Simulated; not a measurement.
# Starting-point dependence of the GW gap of Cs2TlCoF6 (Fm-3m)

How much of the starting functional survives in the G0W0 gap of Cs2TlCoF6 (Fm-3m)?

Method: G0W0 on several functionals, plane waves, PAW.

In doubt: one-shot GW on d or f shells is unsure, so the values of those runs are not to be relied on.

### 1. Starting point

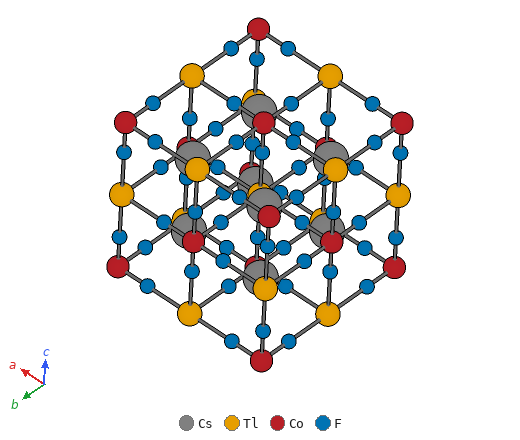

The starting structure, seen from a free direction (caesium grey, thallium orange, cobalt red, fluorine blue). This picture shows the conventional cell, with its axes. Some periodic images of atoms are drawn too.

The cell and positions are those that the Materials Project relaxed with its own functionals (PBE, PBE+U or r2SCAN), kept fixed. Spin-orbit coupling is left out unless a step names it.

### 2. G0W0 on LDA

G0W0 replaces the xc potential by the self-energy, built once from these orbitals. Only a window of levels is corrected, while the sums run over the empty bands that the input names. This step takes PAW set soft_1 files.

This step: G0W0 on LDA, plane waves, PAW; PAW set soft_1.

File input.yaml:

```yaml
crystal:
  lattice:
    - [0.0, 4.5913357458, 4.5913357458]
    - [4.5913357458, 0.0, 4.5913357458]
    - [4.5913357458, 4.5913357458, 0.0]
  atoms:
    - { symbol: Cs, position: [0.25, 0.25, 0.25] }
    - { symbol: Cs, position: [0.75, 0.75, 0.75] }
    - { symbol: Tl, position: [0.5, 0.5, 0.5] }
    - { symbol: Co, position: [0.0, 0.0, 0.0] }
    - { symbol: F, position: [0.206089, 0.206089, 0.793911] }
    - { symbol: F, position: [0.206089, 0.793911, 0.793911] }
    - { symbol: F, position: [0.793911, 0.793911, 0.206089] }
    - { symbol: F, position: [0.206089, 0.793911, 0.206089] }
    - { symbol: F, position: [0.793911, 0.206089, 0.793911] }
    - { symbol: F, position: [0.793911, 0.206089, 0.206089] }
kpoints:
  mp_grid: { grid: [4, 4, 4] }
hamiltonian:
  xc: lda
  pseudopotentials: { kind: paw, paw: { folder: soft_1 }, xc_functional: pbe }
scf:
  occupations: { method: fixed }
gw:
  n_empty_bands: 1061
  ecut_chi: 180.0
  qp_bands: [v3, c3]
  qp_kpoints: band_edges
  screening: { model: contour_deformation }
```

Launch:

```sh
$ dft run input.yaml --threads 2 --pin off --max-ram 92160MiB --backend cuda --events-out ev --progress --plain --runs-dir out --devices 1 --max-vram 13GiB
```

Numbers of over 12 decimals in the logs are rounded to 6 here.

The program printed:

```text
GPUs: using 1 of 1 available (devices: 1).
Engine: dft, x86_64-unknown-linux-gnu
Pseudopotentials: kind: paw
Pseudopotential: Cs, paw, valence charge 9, recommended cutoff 420 eV (normal), soft_1/Cs.paw
Pseudopotential: Tl, paw, valence charge 13, recommended cutoff 420 eV (normal), soft_1/Tl.paw
Pseudopotential: Co, paw, valence charge 17, recommended cutoff 420 eV (normal), soft_1/Co.paw
Pseudopotential: F, paw, valence charge 7, recommended cutoff 420 eV (normal), soft_1/F.paw
Functional definition: SPW92
  exchange = slater_x
  correlation = pw_c
device memory: the entry about to start is reckoned to put 2.7 GiB on a device that reports 49.1 GiB free (of which the cap on the GPU budget leaves the run 13.0 GiB)
GPU FFT provider: cuFFT
GPU libraries: cuBLAS 13.8.2, cuFFT 12.4.0, cuSOLVER 12.3.4
Crystal: 10 atoms, lattice volume = 193.574 Å³
Basis set: ecut = 420 eV, 3767 PW (Γ)
Bands: 55, of which v1, the nominal top of the filled ones, is band 45 counted from 1 (44 counted from 0)
Symmetry: 48 space group operations
Space group: Fm-3m (ITA 225), of the structure as read, at distance tolerance 5.8e-5 Å
k-points: 8 of 64
Non-local potential: Cs, projectors of the file, l = 0: 3, l = 1: 2, l = 2: 2, l = 3: 2
Non-local potential: Tl, projectors of the file, l = 0: 2, l = 1: 2, l = 2: 2, l = 3: 1
Non-local potential: Co, projectors of the file, l = 0: 3, l = 1: 2, l = 2: 3, l = 3: 1
Non-local potential: F, projectors of the file, l = 0: 2, l = 1: 2, l = 2: 1
PAW form: soft (Blöchl's): semilocal exchange-correlation on the pseudo side does not see the compensation charge
PAW frozen core: Cs, regenerated for the run's functional, and the local potential with it (the file was generated under x = pbe(κ = 0.804, μ = 0.219515), c = pbe(β = 0.066725))
PAW frozen core: Tl, regenerated for the run's functional, and the local potential with it (the file was generated under x = pbe(κ = 0.804, μ = 0.219515), c = pbe(β = 0.066725))
PAW frozen core: Co, regenerated for the run's functional, and the local potential with it (the file was generated under x = pbe(κ = 0.804, μ = 0.219515), c = pbe(β = 0.066725))
PAW frozen core: F, regenerated for the run's functional, and the local potential with it (the file was generated under x = pbe(κ = 0.804, μ = 0.219515), c = pbe(β = 0.066725))
PAW one-centre angular grid: Cs, 194 points (default); XC on 64 Gauss nodes
PAW one-centre angular grid: Tl, 590 points (default); XC on 64 Gauss nodes
PAW one-centre angular grid: Co, 590 points (default); XC on 64 Gauss nodes
PAW one-centre angular grid: F, 110 points (default); XC on 64 Gauss nodes
Initial density: superposition of atomic densities (chi_scale 0.1, normalization cell, long waves kept (reshape's long-wave potential 0.02 eV rms))
Initial wavefunctions: pseudopotential atomic-orbital guess
GPU buffer pool allocated for 91125 grid points (all kernels)
GPU transforms: local potential and band sums: pruned to the plane-wave sphere, on 45×45×45
Functional: x = slater, c = lda
SCF iter   1: F=—  HF=-32014.458042 eV  |F-HF|=—  |Δ(HF+E_count)|=         —  Δρ=3.26e-1  dr2=1.67e2  ethr=3.10e-3  ⟨swp⟩=5.0  Hψ=1397  notcnv=0  defer=63
preconditioner: auto → Resta (q_TF=auto, 2.401 Å⁻¹)  ε∞=4.7  [insulator: Δε(μ)=0.034 eV  Ē_g=12.504 eV  n_scr=58 (ndim 8)  ℏωp=24.2 eV  f_vac=0.009  ε∞_Penn≈4.7]
SCF iter   2: F=—  HF=-32047.321454 eV  |F-HF|=—  |Δ(HF+E_count)|=    3.29e1  Δρ=5.60e-1  dr2=6.11e2  ethr=3.10e-3  ⟨swp⟩=4.4  Hψ=1469  notcnv=0  defer=48  recentre
SCF iter   3: F=—  HF=-31991.186706 eV  |F-HF|=—  |Δ(HF+E_count)|=    5.61e1  Δρ=8.09e-2  dr2=1.11e1  ethr=3.10e-3  ⟨swp⟩=3.0  Hψ=1282  notcnv=0  defer=61
SCF iter   4: F=—  HF=-31989.602239 eV  |F-HF|=—  |Δ(HF+E_count)|=    1.58e0  Δρ=3.27e-2  dr2=1.44e0  ethr=3.10e-3  ⟨swp⟩=2.2  Hψ=733  notcnv=0  defer=64
SCF iter   5: F=—  HF=-31989.045146 eV  |F-HF|=—  |Δ(HF+E_count)|=   5.57e-1  Δρ=9.56e-3  dr2=1.34e-1  ethr=1.60e-3  ⟨swp⟩=2.2  Hψ=795  notcnv=0  defer=64
SCF iter   6: F=—  HF=-31989.034890 eV  |F-HF|=—  |Δ(HF+E_count)|=   1.03e-2  Δρ=9.06e-3  dr2=1.54e-1  ethr=1.49e-4  ⟨swp⟩=2.0  Hψ=880  notcnv=0  defer=64
SCF iter   7: F=—  HF=-31989.016843 eV  |F-HF|=—  |Δ(HF+E_count)|=   1.80e-2  Δρ=1.94e-3  dr2=1.34e-2  ethr=1.49e-4  ⟨swp⟩=2.0  Hψ=443  notcnv=0  defer=64
SCF iter   8: F=—  HF=-31989.013030 eV  |F-HF|=—  |Δ(HF+E_count)|=   3.81e-3  Δρ=1.29e-3  dr2=6.75e-3  ethr=1.49e-5  ⟨swp⟩=2.0  Hψ=552  notcnv=0  defer=64
SCF iter   9: F=—  HF=-31989.010632 eV  |F-HF|=—  |Δ(HF+E_count)|=   2.40e-3  Δρ=3.53e-4  dr2=2.32e-4  ethr=7.49e-6  ⟨swp⟩=2.0  Hψ=579  notcnv=0  defer=64
SCF iter  10: F=—  HF=-31989.010559 eV  |F-HF|=—  |Δ(HF+E_count)|=   7.35e-5  Δρ=9.36e-5  dr2=2.24e-5  ethr=2.57e-7  ⟨swp⟩=2.0  Hψ=587  notcnv=0  defer=55
SCF iter  11: F=—  HF=-31989.010555 eV  |F-HF|=—  |Δ(HF+E_count)|=   3.42e-6  Δρ=6.39e-5  dr2=5.97e-6  ethr=2.49e-8  ⟨swp⟩=2.0  Hψ=551  notcnv=0  defer=37
SCF iter  12: F=—  HF=-31989.010555 eV  |F-HF|=—  |Δ(HF+E_count)|=   2.91e-7  Δρ=5.22e-5  dr2=3.75e-6  ethr=6.64e-9  ⟨swp⟩=2.0  Hψ=730  notcnv=0  defer=37
SCF iter  13: F=—  HF=-31989.010555 eV  |F-HF|=—  |Δ(HF+E_count)|=   5.33e-7  Δρ=2.15e-5  dr2=6.87e-7  ethr=4.17e-9  ⟨swp⟩=1.0  Hψ=403  notcnv=0  defer=37
SCF iter  14: F=-31989.010554 eV  HF=-31989.010554 eV  |F-HF|=4.00e-8  |Δ(HF+E_count)|=   9.75e-8  Δρ=5.53e-6  dr2=4.37e-8  ethr=1.11e-10  ⟨swp⟩=9.5  Hψ=1752  notcnv=0
SCF 1 converged in 14 iterations: F = -31989.010554 eV  dr2 = 4.37e-8
  greatest PAW one-centre occupation: 1.000 electrons in one spin orbital (limit 2), on the Co atom at site 3 (counted from 0), in its partial waves of l = 1
device memory: the entry about to start is reckoned to put 3.3 GiB on a device that reports 49.1 GiB free (of which the cap on the GPU budget leaves the run 13.0 GiB)
NSCF: frozen V_eff on 8 k-points
the band table was solved once the SCF had ended and its energy, with any forces and stress, was formed, with the checks that follow a solve (1735 applications of the Hamiltonian). They found nothing against the state; the energy, forces and stress were not computed again (output.eigenvalues in the input reference)
device memory: the entry about to start is reckoned to put 5.5 GiB on a device that reports 49.1 GiB free (of which the cap on the GPU budget leaves the run 13.0 GiB)
NSCF: frozen V_eff on 8 k-points
G₀W₀ screening: q 1/8
[... further progress lines ...]
device memory: the entry about to start is reckoned to put 1.1 GiB on a device that reports 59.8 GiB free (of which the cap on the GPU budget leaves the run 13.0 GiB)
NSCF: frozen V_eff on 1 k-points
SCF converged after 14 iterations
Free energy (F): -31989.010554 eV
Harris-Foulkes:  -31989.010554 eV  (|F-HF|=4.00e-8)
Internal energy: -31989.010554 eV  (E = F + TS)
E sigma→0 (E₀):  -31989.010554 eV
Fermi energy:    4.952073 eV
--- Per-component energies (eV) ---
  E_band       = -763.796404
  E_kinetic    = 2013.511201
  E_local      = -10957.718097  (includes V_loc(G=0)·N_el)
  E_nonlocal   = 1341.124059
  E_hartree    = 4592.755285
  E_xc         = -1082.473075
  E_vxc        = -1100.838879  (∫ρ·V_xc dr)
  E_paw        = -22332.025474  (= ΣΔE_a)
  E_vpaw       = -1245.380866  (= ΣTr[D̂ρ^β])
  E_aug_tail   = 0.004046  (compensation charges beyond the density's cutoff)
  E_ewald      = -5565.685939
  E_core_change = 1.497440  (= ΣΔE_core)
  E_smearing   = -0.000000  (= −TS)
  E_closure    = -0.000000  (closes the sum)
  Σ components = -31989.010554   (vs F -31989.010554, Δ=0.00e0)
--- Band table (eV; the first three rows and the last of 8) ---
  k-point 0: bands = [... 41 lower, 2.3280, 4.9423, 4.9423, 4.9423, 6.2686, 6.2686, 8.8293, 8.8293, ... 6 higher]
  k-point 1: bands = [... 41 lower, 2.8006, 4.9185, 4.9388, 4.9388, 6.1072, 6.1072, 8.7177, 9.1696, ... 6 higher]
  k-point 2: bands = [... 41 lower, 3.1052, 4.8877, 4.9341, 4.9341, 5.9683, 5.9683, 8.8431, 9.4999, ... 6 higher]
  k-point 7: bands = [... 41 lower, 2.5437, 4.9043, 4.9043, 4.9519, 6.0711, 6.5115, 9.1862, 9.1862, ... 6 higher]
--- G₀W₀: contour deformation, 8 samples at zero and on the imaginary axis and 3 off it, 64 q-points, 1061 empty bands' worth ---
  eigenvalues of the whole cell's RPA ε∞ on this k-mesh (on a slab, of 1 + 4πα/V) = 3.2213, 3.2213, 3.2213; static W/v taken at q = 0 is 0.310433
  bands read: the sum over 1106 bands ends inside a degenerate multiplet in 1 slot, whose members it reads at an even weight; the widest, k=1: bands 1106 to 1107 (counted from 1) at 1/2 each
  gw.qp_kpoints: band_edges: 8 of 8 stored k-points solved, in 1 pass; an edge of the gap read off the rows below is read off those points alone
  `?` marks the rows in doubt; gw_qp.tsv's column doubts and the gw_qp event give each row's grounds
    ik  band        ε_KS         Σx   Σc(E_QP)       V_xc       Z   E_QP_lin       E_QP  E_QP is
     0    43      4.9423   -41.7456     8.4480   -32.8920  0.6222     4.5241     4.5367  root
     0    44      4.9423   -41.7456     8.4480   -32.8920  0.6222     4.5241     4.5367  root
     0    45      4.9423   -41.7456     8.4480   -32.8920  0.6222     4.5241     4.5367  root
     0    46      6.2686   -24.3470    -6.7909   -32.9934  0.6489     8.1941     8.1241  root
     0    47      6.2686   -24.3470    -6.7909   -32.9934  0.6489     8.1941     8.1241  root
     0    48      8.8293    -7.1889    -3.5982   -11.8823  0.8076     9.9330     9.9244  root
     1    43      4.9185   -41.7085     8.4644   -32.8508  0.6200     4.5130     4.5253  root
     1    44      4.9388   -41.7716     8.4620   -32.9081  0.6215     4.5249     4.5373  root
     1    45      4.9388   -41.7716     8.4620   -32.9081  0.6215     4.5249     4.5373  root
     1    46      6.1072   -23.3614    -6.6513   -31.8563  0.6609     8.0304     7.9508  root
     1    47      6.1072   -23.3614    -6.6513   -31.8563  0.6609     8.0304     7.9508  root
     1    48      8.7177    -7.3642    -3.6129   -12.0601  0.8114     9.8318     9.8007  root
     2    43      4.8877   -41.5851     8.4632   -32.7450  0.6175     4.4991     4.5109  root
     2    44      4.9341   -41.7643     8.4627   -32.9055  0.6209     4.5257     4.5379  root
     2    45      4.9341   -41.7643     8.4627   -32.9055  0.6209     4.5257     4.5379  root
     2    46      5.9683   -22.7555    -6.5677   -31.1704  0.6683     7.8946     7.8156  root
     2    47      5.9683   -22.7555    -6.5677   -31.1704  0.6683     7.8946     7.8156  root
     2    48      8.8431    -8.0308    -3.5812   -12.7125  0.8056     9.9668     9.9435  root
     3    43      4.9075   -41.7003     8.4752   -32.8345  0.6191     4.5046     4.5169  root
     3    44      4.9441   -41.8446     8.4799   -32.9638  0.6215     4.5309     4.5432  root
     3    45      4.9441   -41.8446     8.4799   -32.9638  0.6215     4.5309     4.5432  root
     3    46      6.1086   -22.6631    -6.4454   -30.9091  0.6676     7.9821     7.9092  root
     3    47      6.2737   -24.3974    -6.7979   -33.0512  0.6483     8.1998     8.1295  root
     3    48      8.8125    -8.8721    -3.8982   -13.8962  0.7707     9.9632     9.9383  root ?
     4    43      4.8914   -41.6590     8.4827   -32.7957  0.6175     4.4988     4.5108  root
[...]
6    47      6.5790   -24.2407    -6.4864   -32.4563  0.6390     8.3477     8.3082  root
     6    48      8.8517    -8.6180    -3.3788   -13.0989  0.8019     9.9761     9.9537  root
     7    43      4.9043   -41.7294     8.4917   -32.8540  0.6183     4.5088     4.5207  root
     7    44      4.9043   -41.7294     8.4917   -32.8540  0.6183     4.5088     4.5207  root
     7    45      4.9519   -41.9926     8.5182   -33.0768  0.6210     4.5423     4.5543  root
     7    46      6.0711   -23.2661    -6.6599   -31.7761  0.6623     8.0016     7.9211  root
     7    47      6.5115   -24.2832    -6.5333   -32.5695  0.6424     8.3132     8.2646  root
     7    48      9.1862    -8.5775    -3.4939   -13.2089  0.7913    10.3114    10.3237  root
```

Elapsed: 98 s, on 1 × NVIDIA H100 80GB HBM3 (shared by 6 runs) with 2 threads of AMD EPYC 7R13 (Zen 3), shared host; peak memory 4 GiB; 2.6 min of CPU time.

In the SCF lines HF is the Harris–Foulkes energy and dr2 the Hartree energy of the density residual, in eV; the loop may stop once dr2 is under the threshold and the program's other checks hold. Hψ counts applications of the Hamiltonian.

This step gave:

* bands summed: 1106
* RPA ε∞ on this mesh (eigenvalues): 3.221, 3.221, 3.221
* plane waves in the screening matrix: 1067
* q-points in the mesh: 64
* G0W0 gap on the mesh: 3.261 eV
* k of the valence top: 0, -0.5, -0.5
* k of the conduction bottom: 0, 0.25, -0.25
* starting gap on the mesh: 1.014 eV
* Z at the valence top: 0.6210
* Z at the conduction bottom: 0.6686
* least direct G0W0 gap on the computed points: 3.275 eV

The gap on the mesh goes from 1.01 eV to 3.26 eV, a correction of +2.25 eV. Between the two edge states, bare exchange in place of the xc potential would open the gap by 17.35 eV, and correlation takes back 15.10 eV.

(Part 1 of 2 ends here.)

[Paths, hosts, dates, memory and timing lines, banners, echoed tables and standing remarks are left out of the program output.]

[Logs are printed without paths, hosts, clocks, repeated set-up lines and the standing remarks that a program may print on its own settings, such as how far it seeks lower states.]

[Runs of the session that timed out or met a known fault of the program may be left out.]

[Cells called generated may have been cut or substituted from an entry of the Crystallography Open Database or the Materials Project.]

[Hosts, paths, dates, database ids (printed as entryN), source tags and the programs' standing remarks are cut or masked in the printed files.]
